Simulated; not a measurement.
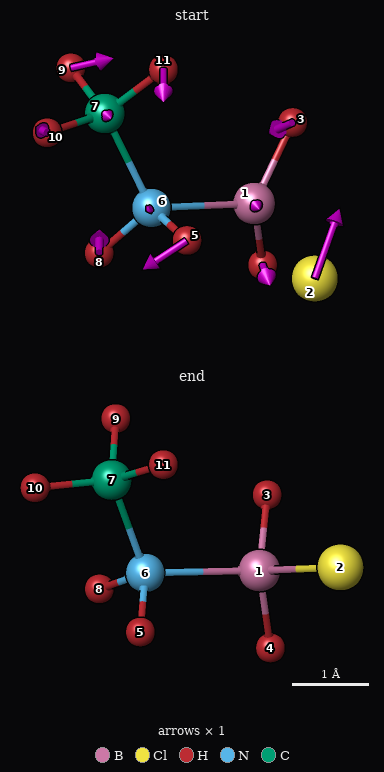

The structure of CH7BClN (started from a transition state, displaced along its imaginary mode) before (top) and after (bottom) a relaxation, at one scale. The purple arrows give the displacements, at their true length.

Style: ball-and-stick. Shown from a free direction.

Level of theory: RKS PBE0-D4/def2-TZVP.

Input
```yaml
crystal:
  periodic: [false, false, false]
  atoms:
    - {symbol: B, position_ang: [-1.087278, -0.797468, 0.121623]}
    - {symbol: Cl, position_ang: [0.526817, -2.415066, 0.524054]}
    - {symbol: H, position_ang: [-1.330649, -0.876398, -1.042487]}
    - {symbol: H, position_ang: [-1.902980, -0.929830, 0.978358]}
    - {symbol: H, position_ang: [0.575924, -0.580644, 0.651516]}
    - {symbol: N, position_ang: [0.086766, 0.179943, 0.489176]}
    - {symbol: C, position_ang: [0.683255, 1.026125, -0.563536]}
    - {symbol: H, position_ang: [-0.102753, 0.727966, 1.334831]}
    - {symbol: H, position_ang: [0.052369, 1.863851, -0.877026]}
    - {symbol: H, position_ang: [1.630167, 1.412676, -0.191427]}
    - {symbol: H, position_ang: [0.868363, 0.388847, -1.424981]}
basis:
  gaussian: {orbitals: def2-TZVP}
hamiltonian: {xc: pbe0, dispersion: d4}
relax: {f_tol: 0.005, max_steps: 200}
```

Launched with:
```bash
dft run in.yaml --threads 4 --pin off --events-out ev --progress --plain --max-ram 9574MiB
```

Q: What changed between the two?

A: After 13 geometry steps the energy has fallen by 34.8 kcal/mol. Largest force component: 6.7 eV/Å at the start, 0.00086 eV/Å at the end. The largest move after the best rigid fit is that of Cl2, 1.05 Å. Largest moves by element: Cl 1.05 Å, H 0.74 Å, B 0.20 Å, C 0.19 Å, N 0.11 Å. Near-neighbour distances that change, for instance: Cl2–H5 1.840 → 2.810 Å, B1–Cl2 2.320 → 1.859 Å, Cl2–N6 2.632 → 2.763 Å, H5–N6 0.919 → 1.018 Å. New bonds form: B1–Cl2 (2.32 → 1.86 Å). Among the angles between lasting bonds that change: B1–N6–H5 85.7° → 107.1°, H3–B1–H4 123.8° → 115.1°, H4–B1–N6 114.4° → 105.9°. The run took 36 s on 4 threads of Arm Neoverse V1 (shared host).
